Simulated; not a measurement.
# H2OZn···H2O: what the fields show

The calculation's input:

```
crystal:
  periodic: [false, false, false]
  atoms:
    - { symbol: Zn, position_ang: [0.0, 0.0, 0.0] }
    - { symbol: O, position_ang: [0.0, 0.0, 2.14] }
    - { symbol: H, position_ang: [-0.9095, -0.2814, 2.4771] }
    - { symbol: O, position_ang: [0.0, 0.0, -1.79] }
    - { symbol: H, position_ang: [0.2547, -0.9174, -2.1271] }
    - { symbol: H, position_ang: [1.71, -0.4746, 0.5897] }
    - { symbol: H, position_ang: [1.3229, -0.3672, 1.5381] }
basis:
  gaussian: { orbitals: def2-SVP }
hamiltonian:
  xc: b3lyp
relax:
  f_tol: 0.15
  max_steps: 25
  restrain:
    - { distance: [0, 5], at: 1.57, k: 30.0 }
    - { distance: [6, 1], at: 1.01, k: 30.0 }
    - { distance: [0, 1], at: 2.99, k: 30.0 }
    - { distance: [6, 5], at: 1.86, k: 30.0 }
output:
  orbitals: {}
```

Command:

```sh
dft run input.yaml --threads 1 --pin off --max-ram 2048MiB --backend cpu --events-out ev --progress --plain --runs-dir out
```

The fields are those of the run's last geometry, not of the input's.

Not at a stationary point (largest force 0.9 eV/Å).

These are results of RKS B3LYP/def2-SVP, not measurements.

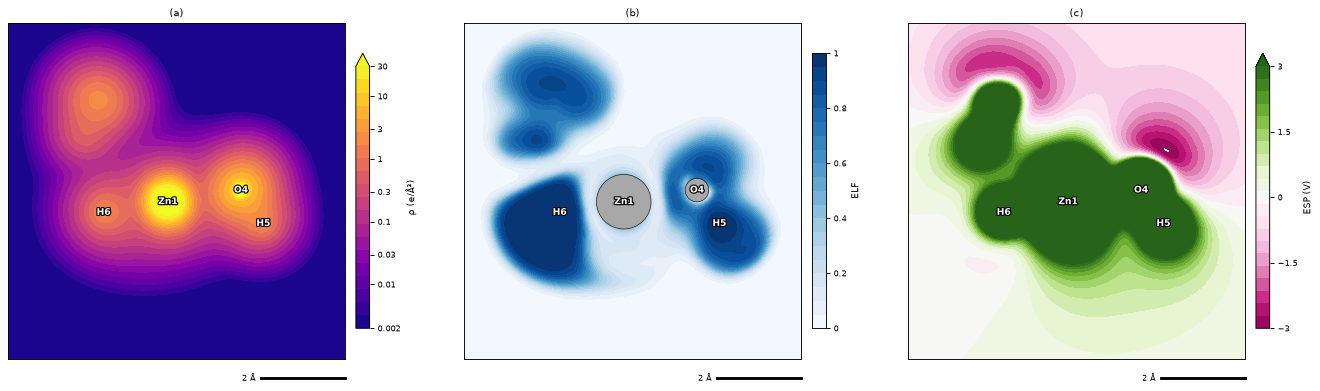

Figure 1. (a) total electron density; (b) ELF; (c) molecular electrostatic potential on the plane of atoms Zn1, O4 and H5. Grey discs cover the atomic cores in the ELF map.

**Read the bonding off the picture.**

- The plane passes through Zn, O and H nuclei.
- Zn–O (1.78 Å): the density is about 0.85 e/Å³ at the midpoint; the ELF peaks at about 0.85 in the valence shell of O, 0.6 Å from its nucleus, and is about 0.20 at the midpoint.
- O–H (0.97 Å): ρ at the midpoint is about 3.6 e/Å³; the ELF climbs to about 1 towards the hydrogen, as it does in any bond to H: a covalent bond by its length.
- Zn–H (1.56 Å): ρ at the midpoint is about 1 e/Å³; the ELF climbs to about 1 towards the hydrogen.
- The ELF also peaks beside O4 and O2, away from the bonds: lone-pair regions.
- Outside the dense part of the complex the potential is most negative (−3.0 V) near O4.

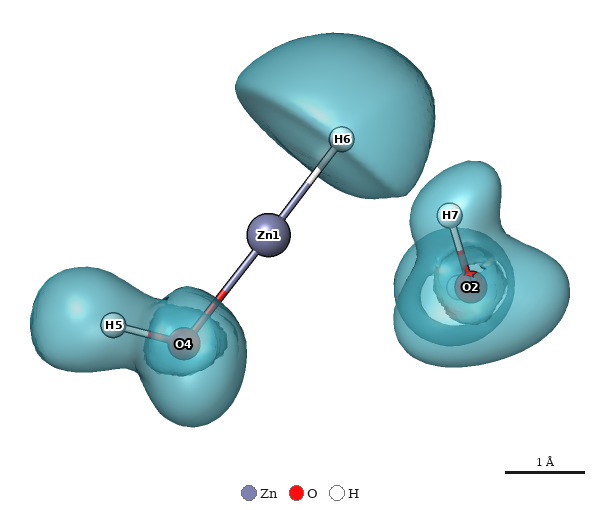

Figure 2. Isosurface of the electron localisation function at 0.75 (cyan), seen at a tilt. Only the valence region is drawn (cores and ρ < 0.01 e/Å³ removed).

**Where are the electrons localised?**

The ELF exceeds this value in one region around a hydrogen nucleus and two joined regions spread over several atoms (H, O), in which their bonds and any lone pairs are merged. Profiles from the grid: Zn1···H7 (2.56 Å): the ELF dips to about 0.10 between them.

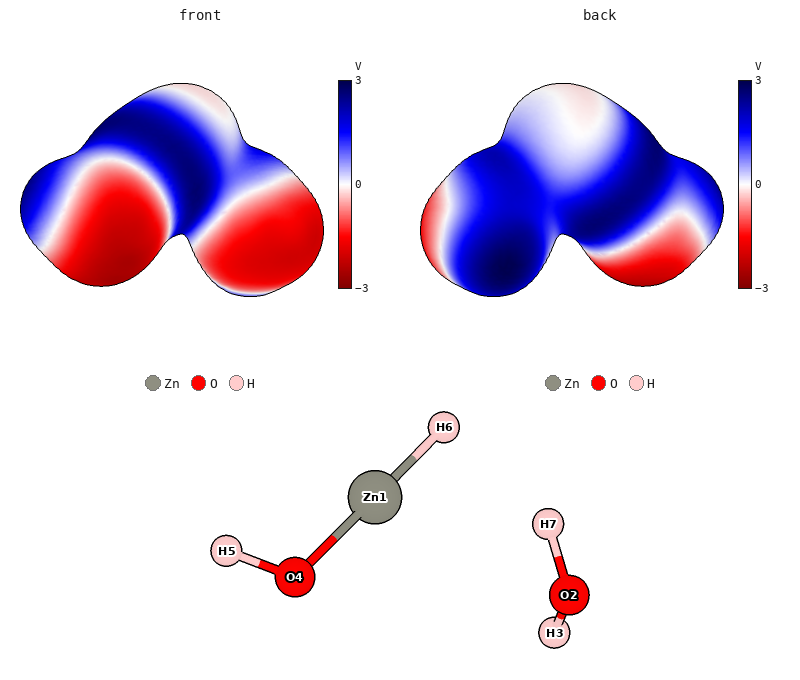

Figure 3. The electrostatic potential painted on the density surface at 0.004 e/bohr³, seen from the front and from behind; the colour scale runs from red (negative) to blue (positive). The bare structure is drawn below in the same view.

**Describe the electrostatic potential map.**

The most negative region (about −2.4 V) lies over O4, the most positive (about +2.9 V) over H3. O4 is the likeliest acceptor of a hydrogen bond.

A run of the B3LYP/def2-SVP relaxation behind this (7 atoms in its input) took 71 s (wall time) on one thread of Arm Neoverse N1, with a peak memory of 0.15 GiB. The host was shared with other jobs. The program was a development build.
